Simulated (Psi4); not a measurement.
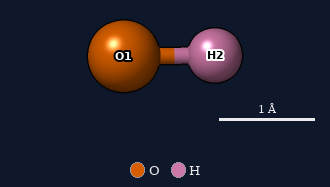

**Figure 1.** The starting structure (ball-and-stick view, seen on its broad side; atoms are numbered from 1 in the order of the input). Bond lengths as drawn: H–O 0.96 Å.

**Geometry relaxation of HO (part 1 of 3)**

System: HO, multiplicity 2.
Method: PBE0/def2-TZVP, UKS, dispersion D4 (Psi4 1.11).

The program's output:
```
Psi4 1.11 release

gradient() will perform analytic gradient computation.

   => Loading Basis Set <=

    Name: DEF2-TZVP
    Role: ORBITAL
    Keyword: BASIS

   => PBE0-D4(BJ,EEQ)ATM: Empirical Dispersion <=

        a1 =       0.400856
        a2 =       5.029288
       alp =      16.000000
        s6 =       1.000000
        s8 =       1.200655
        s9 =       1.000000
        ga =       3.000000
        gc =       2.000000
        wf =       6.000000

         ---------------------------------------------------------
                                   SCF
                              UKS Reference
                        1 Threads,   1525 MiB Core
         ---------------------------------------------------------

  ==> Geometry <==

    Molecular point group: c1
    Full point group: C_inf_v

    Geometry (in Angstrom), charge = 0, multiplicity = 2:

       Center              X                  Y                   Z               Mass
    ------------   -----------------  -----------------  -----------------  -----------------
         O           -0.000000000000    -0.000000000000     0.057032947781    15.994914619570
         H            0.000000000000     0.000000000000    -0.905154268929     1.007825032230

  Running in c1 symmetry.

  Rotational constants: A = ************  B =     19.20566  C =     19.20566 [cm^-1]
  Rotational constants: A = ************  B = 575771.11222  C = 575771.11222 [MHz]
  Nuclear repulsion =    4.399785833608982

  Charge       = 0
  Multiplicity = 2
  Electrons    = 9
  Nalpha       = 5
  Nbeta        = 4

  ==> Algorithm <==

  SCF Algorithm Type is DF.
  DIIS enabled.
  MOM disabled.
  Fractional occupation disabled.
  Guess Type is SAD.
  Energy threshold   = 1.00e-08
  Density threshold  = 1.00e-08
  Integral threshold = 1.00e-12

  ==> Primary Basis <==

  Basis Set: DEF2-TZVP
    Blend: DEF2-TZVP
    Number of shells: 15
    Number of basis functions: 37
    Number of Cartesian functions: 42
    Spherical Harmonics?: true
    Max angular momentum: 3

  ==> DFT Potential <==

   => LibXC <=

    Version 7.1.2

   => Composite Functional: PBE0-D4BJEEQATM <=

    PBE0-d4bjeeqatm Hyb-GGA Exchange-Correlation Functional

    Deriv               =              1
    GGA                 =           TRUE
    Meta                =          FALSE

    Exchange Hybrid     =           TRUE
    MP2 Hybrid          =          FALSE

   => Exchange Functionals <=

    0.7500   Perdew, Burke & Ernzerhof

   => Exact (HF) Exchange <=

    0.2500               HF

   => Correlation Functionals <=

    1.0000   Perdew, Burke & Ernzerhof

   => LibXC Density Thresholds  <==

    XC_HYB_GGA_XC_PBEH:  1.00E-15

   => Molecular Quadrature <=

    Radial Scheme          =       TREUTLER
    Pruning Scheme         =           NONE
    Nuclear Scheme         =       TREUTLER

    Blocking Scheme        =         OCTREE
    BS radius alpha        =              1
    Pruning alpha          =              1
    Radial Points          =             75
    Spherical Points       =            302
    Total Points           =          44130
    Total Blocks           =            394
    Max Points             =            256
    Max Functions          =             37
    Weights Tolerance      =       1.00E-15

   => Loading Basis Set <=

    Name: (DEF2-TZVP AUX)
    Role: JKFIT
    Keyword: DF_BASIS_SCF

  ==> Integral Setup <==

  DFHelper Memory: AOs need 0.001 GiB; user supplied 1.073 GiB.
  SCF_SUBTYPE=INCORE selected. In-core MEM_DF algorithm will be used.
  Using in-core AOs.

  ==> MemDFJK: Density-Fitted J/K Matrices <==

    J tasked:                   Yes
    K tasked:                   Yes
    wK tasked:                   No
    Memory [MiB]:              1098
    Algorithm:                 Core
    Schwarz Cutoff:           1E-12
    Mask sparsity (%):       0.0000
    Fitting Condition:        1E-10

   => Auxiliary Basis Set <=

  Basis Set: (DEF2-TZVP AUX)
    Blend: DEF2-UNIVERSAL-JKFIT
    Number of shells: 31
    Number of basis functions: 95
    Number of Cartesian functions: 113
    Spherical Harmonics?: true
    Max angular momentum: 4

  Cached 100.0% of DFT collocation blocks in 0.045 [GiB].

  Minimum eigenvalue in the overlap matrix is 1.0158700854E-02.
  Reciprocal condition number of the overlap matrix is 2.4159581527E-03.
    Using symmetric orthogonalization.

  ==> Pre-Iterations <==

  SCF Guess: Superposition of Atomic Densities via on-the-fly atomic UHF (no occupation information).

   -------------------------
    Irrep   Nso     Nmo
   -------------------------
     A         37      37
   -------------------------
    Total      37      37
   -------------------------

  ==> Iterations <==

                           Total Energy        Delta E     RMS |[F,P]|

   @DF-UKS iter SAD:   -75.24923955346202   -7.52492e+01   0.00000e+00
   @DF-UKS iter   1:   -75.64104016352877   -3.91801e-01   9.43580e-03 DIIS/ADIIS
   @DF-UKS iter   2:   -75.62799826091118    1.30419e-02   1.08699e-02 DIIS/ADIIS
   @DF-UKS iter   3:   -75.68543574290658   -5.74375e-02   3.14502e-04 DIIS/ADIIS
   @DF-UKS iter   4:   -75.68550972944978   -7.39865e-05   5.54868e-05 DIIS
   @DF-UKS iter   5:   -75.68551314887603   -3.41943e-06   1.86549e-05 DIIS
   @DF-UKS iter   6:   -75.68551357437840   -4.25502e-07   5.25596e-06 DIIS
   @DF-UKS iter   7:   -75.68551362546253   -5.10841e-08   7.76443e-07 DIIS
   @DF-UKS iter   8:   -75.68551362641450   -9.51971e-10   1.25156e-07 DIIS
   @DF-UKS iter   9:   -75.68551362643663   -2.21263e-11   1.90238e-08 DIIS
   @DF-UKS iter  10:   -75.68551362643711   -4.83169e-13   1.72980e-09 DIIS
  Energy and wave function converged.

  ==> Post-Iterations <==

   Electrons on quadrature grid:
      Nalpha   =    4.9999999991 ; deviation = -8.942e-10
      Nbeta    =    3.9999999904 ; deviation = -9.588e-09
      Ntotal   =    8.9999999895 ; deviation = -1.048e-08

   @Spin Contamination Metric:   2.562165939E-03
   @S^2 Expected:                7.500000000E-01
   @S^2 Observed:                7.525621659E-01
   @S   Expected:                5.000000000E-01
   @S   Observed:                5.000000000E-01

    Orbital Energies [Eh]
    ---------------------

    Alpha Occupied:

       1A    -19.275281     2A     -1.052791     3A     -0.496658
       4A     -0.440688     5A     -0.361408

    Alpha Virtual:

       6A      0.039315     7A      0.389299     8A      0.402034
       9A      0.423230    10A      0.433222    11A      0.570991
      12A      1.195145    13A      1.226237    14A      1.430239
      15A      1.431719    16A      1.581103    17A      2.050495
      18A      2.079222    19A      2.123744    20A      2.497368
      21A      2.546140    22A      2.560682    23A      2.685143
      24A      3.682012    25A      5.065897    26A      5.066105
      27A      5.079460    28A      5.079555    29A      5.323973
      30A      5.378972    31A      6.090935    32A      6.136123
      33A      6.157389    34A      6.260102    35A      6.324928
      36A      6.909547    37A     43.112057

    Beta Occupied:

       1A    -19.248546     2A     -0.974230     3A     -0.469417
       4A     -0.334644

    Beta Virtual:

       5A     -0.151416     6A      0.046674     7A      0.398635
       8A      0.436271     9A      0.442693    10A      0.471810
      11A      0.589446    12A      1.228189    13A      1.237268
      14A      1.492466    15A      1.500826    16A      1.594801
      17A      2.081273    18A      2.087122    19A      2.132829
      20A      2.559313    21A      2.580549    22A      2.619614
      23A      2.731262    24A      3.706767    25A      5.115087
      26A      5.122046    27A      5.157250    28A      5.161046
      29A      5.386918    30A      5.393351    31A      6.150715
      32A      6.232286    33A      6.254166    34A      6.338019
      35A      6.358824    36A      6.936227    37A     43.137701

    Final Occupation by Irrep:
              A
    DOCC [     4 ]
    SOCC [     1 ]
    NA   [     5 ]
    NB   [     4 ]

  @DF-UKS Final Energy:   -75.68551362643711

   => Energetics <=

    Nuclear Repulsion Energy =              4.3997858336089823
    One-Electron Energy =                -112.7463127886383489
    Two-Electron Energy =                  39.3444462017361190
    DFT Exchange-Correlation Energy =      -6.6833752203841827
    Empirical Dispersion Energy =          -0.0000576527596742
    VV10 Nonlocal Energy =                  0.0000000000000000
    Total Energy =                        -75.6855136264370998

  UHF NO Occupations:
  HONO-2 :    3  A 1.9997377
  HONO-1 :    4  A 1.9991523
  HONO-0 :    5  A 1.0000000
  LUNO+0 :    6  A 0.0008477
  LUNO+1 :    7  A 0.0002623
  LUNO+2 :    8  A 0.0001709
  LUNO+3 :    9  A 0.0000006

Computation Completed

Properties will be evaluated at   0.000000,   0.000000,   0.000000 [a0]

Properties computed using the SCF density matrix

 Multipole Moments:

 ------------------------------------------------------------------------------------
     Multipole            Electronic (a.u.)      Nuclear  (a.u.)        Total (a.u.)
 ------------------------------------------------------------------------------------

 L = 1.  Multiply by 2.5417464519 to convert [e a0] to [Debye]
 Dipole X            :         -0.0000000            0.0000000           -0.0000000
 Dipole Y            :         -0.0000000            0.0000000           -0.0000000
 Dipole Z            :          0.1545330           -0.8482805           -0.6937474
 Magnitude           :                                                    0.6937474

 ------------------------------------------------------------------------------------

	total time  =          2 seconds =       0.03 minutes

         ------------------------------------------------------------
                                   SCF GRAD
         ------------------------------------------------------------

  ==> Geometry <==

    Molecular point group: c1
    Full point group: C_inf_v

    Geometry (in Angstrom), charge = 0, multiplicity = 2:

       Center              X                  Y                   Z               Mass
    ------------   -----------------  -----------------  -----------------  -----------------
         O           -0.000000000000    -0.000000000000     0.057032947781    15.994914619570
         H            0.000000000000     0.000000000000    -0.905154268929     1.007825032230

  Nuclear repulsion =    4.399785833608982

  ==> Basis Set <==

  Basis Set: DEF2-TZVP
    Blend: DEF2-TZVP
    Number of shells: 15
    Number of basis functions: 37
    Number of Cartesian functions: 42
    Spherical Harmonics?: true
    Max angular momentum: 3

  ==> DFJKGrad: Density-Fitted SCF Gradients <==

    Gradient:                    1
    J tasked:                  Yes
    K tasked:                  Yes
    wK tasked:                  No
    Integrals threads:           1
    Memory [MiB]:             1144
    Schwarz Cutoff:          1E-12
    Fitting Condition:       1E-10

   => Auxiliary Basis Set <=

  Basis Set: (DEF2-TZVP AUX)
    Blend: DEF2-UNIVERSAL-JKFIT
    Number of shells: 31
    Number of basis functions: 95
    Number of Cartesian functions: 113
    Spherical Harmonics?: true
    Max angular momentum: 4

   => Molecular Quadrature <=

    Radial Scheme          =       TREUTLER
    Pruning Scheme         =           NONE
    Nuclear Scheme         =       TREUTLER

    Blocking Scheme        =         OCTREE
    BS radius alpha        =              1
    Pruning alpha          =              1
    Radial Points          =             75
    Spherical Points       =            302
    Total Points           =          44130
    Total Blocks           =            394
    Max Points             =            256
    Max Functions          =             37
    Weights Tolerance      =       1.00E-15

  -Total Gradient:
     Atom            X                  Y                   Z
    ------   -----------------  -----------------  -----------------
       1       -0.000000000000     0.000000000000    -0.010804365892
       2        0.000000000000     0.000000000000     0.010804172410

	total time  =          0 seconds =       0.00 minutes

    			-----------------------------------------

    			 OPTKING 3.0: for geometry optimizations

    			        with contributions from

    			-----------------------------------------

	                            ===> Fragment 1 <==

	 Z (Atomic Numbers)          Masses                          Geom
	       8.000000            15.994915         -0.00000000 -0.00000000  0.10777665
	       1.000000             1.007825          0.00000000  0.00000000 -1.71049367

	 - Coordinate -           - BOHR/RAD -       - ANG/DEG -
	 R(1,2)           =         1.818270           0.962187

	        --- Internal Coordinate Step in ANG or DEG, aJ/ANG or AJ/DEG ---
	-------------------------------------------------------------------------------
	           Coordinate      Previous         Force          Change          New
	           ----------      --------        ------          ------        ------
	               R(1,2)       0.96219        0.08901        0.01039       0.97258
	-------------------------------------------------------------------------------

	                                 ==> Convergence Check <==

	Measures of convergence in internal coordinates in au.

	Criteria marked as inactive (o), active & met (*), and active & unmet ( ).

	----------------------------------------------------------------------------------------------~
	   Step    Total Energy     Delta E     Max Force     RMS Force      Max Disp      RMS Disp   ~
	----------------------------------------------------------------------------------------------~
	  Convergence Criteria     1.00e-06 *    3.00e-04 *             o    1.20e-03 *             o~
	----------------------------------------------------------------------------------------------~
	     1     -75.68551363   -7.57e+01      1.08e-02      1.08e-02 o    1.96e-02      1.96e-02 o  ~
	----------------------------------------------------------------------------------------------

Next Geometry in Ang
	Fragment 1 (Ang)

	    O  -0.0000000000  -0.0000000000   0.0622280262
	    H   0.0000000000   0.0000000000  -0.9103493474

    Structure for next step:
    Molecular point group: c1
    Full point group: C_inf_v

    Geometry (in Angstrom), charge = 0, multiplicity = 2:

    O           -0.000000000000    -0.000000000000     0.057648816779
    H            0.000000000000     0.000000000000    -0.914928556854

gradient() will perform analytic gradient computation.

  ==> Geometry <==

    Molecular point group: c1
    Full point group: C_inf_v

    Geometry (in Angstrom), charge = 0, multiplicity = 2:

       Center              X                  Y                   Z               Mass
    ------------   -----------------  -----------------  -----------------  -----------------
         O           -0.000000000000    -0.000000000000     0.057648816779    15.994914619570
         H            0.000000000000     0.000000000000    -0.914928556854     1.007825032230

  Running in c1 symmetry.

  Rotational constants: A = ************  B =     18.79750  C =     18.79750 [cm^-1]
  Rotational constants: A = ************  B = 563534.76519  C = 563534.76519 [MHz]
  Nuclear repulsion =    4.352782411076951

  Charge       = 0
  Multiplicity = 2
  Electrons    = 9
  Nalpha       = 5
  Nbeta        = 4

  ==> Algorithm <==

  SCF Algorithm Type is DF.
  DIIS enabled.
  MOM disabled.
  Fractional occupation disabled.
  Guess Type is READ.
  Energy threshold   = 1.00e-08
  Density threshold  = 1.00e-08
  Integral threshold = 1.00e-12

   => Molecular Quadrature <=

    Radial Scheme          =       TREUTLER
    Pruning Scheme         =           NONE
    Nuclear Scheme         =       TREUTLER

    Blocking Scheme        =         OCTREE
    BS radius alpha        =              1
    Pruning alpha          =              1
    Radial Points          =             75
    Spherical Points       =            302
    Total Points           =          44131
    Total Blocks           =            395
    Max Points             =            255
    Max Functions          =             37
    Weights Tolerance      =       1.00E-15

   => Loading Basis Set <=

    Name: DEF2-TZVP
    Role: ORBITAL
    Keyword: BASIS

  Reading orbitals from file scr/ho.default.13326.180.npy, no projection.

   => Auxiliary Basis Set <=

  Basis Set: (DEF2-TZVP AUX)
    Blend: DEF2-UNIVERSAL-JKFIT
    Number of shells: 31
    Number of basis functions: 95
    Number of Cartesian functions: 113
    Spherical Harmonics?: true
    Max angular momentum: 4

  Cached 100.0% of DFT collocation blocks in 0.045 [GiB].

  Minimum eigenvalue in the overlap matrix is 1.0586365664E-02.
  Reciprocal condition number of the overlap matrix is 2.5258700401E-03.
    Using symmetric orthogonalization.

  ==> Pre-Iterations <==

  SCF Guess: Orbitals guess was supplied from a previous computation.

   -------------------------------------------------------
    Irrep   Nso     Nmo     Nalpha   Nbeta   Ndocc  Nsocc
   -------------------------------------------------------
     A         37      37       5       4       4       1
   -------------------------------------------------------
    Total      37      37       5       4       4       1
   -------------------------------------------------------

  ==> Iterations <==

                           Total Energy        Delta E     RMS |[F,P]|

   @DF-UKS iter   0:   -75.68005141516528   -7.56801e+01   5.62408e-04
   @DF-UKS iter   1:   -75.68561928148573   -5.56787e-03   9.15789e-05 DIIS
   @DF-UKS iter   2:   -75.68562295921360   -3.67773e-06   3.52136e-05 DIIS
   @DF-UKS iter   3:   -75.68562353576890   -5.76555e-07   4.54901e-06 DIIS
   @DF-UKS iter   4:   -75.68562354443156   -8.66267e-09   1.94654e-06 DIIS
   @DF-UKS iter   5:   -75.68562354640433   -1.97277e-09   2.03121e-07 DIIS
   @DF-UKS iter   6:   -75.68562354647766   -7.33280e-11   5.61719e-08 DIIS
   @DF-UKS iter   7:   -75.68562354648452   -6.86384e-12   4.44118e-09 DIIS
  Energy and wave function converged.

  ==> Post-Iterations <==
```

The Psi4 run behind this (2 atoms in its input) took 4.5 s on one thread of AMD EPYC 9R45 (Zen 5). Launch command: `psi4 -n 1 ho.in ho.out`. The host was shared, so the time is rough.
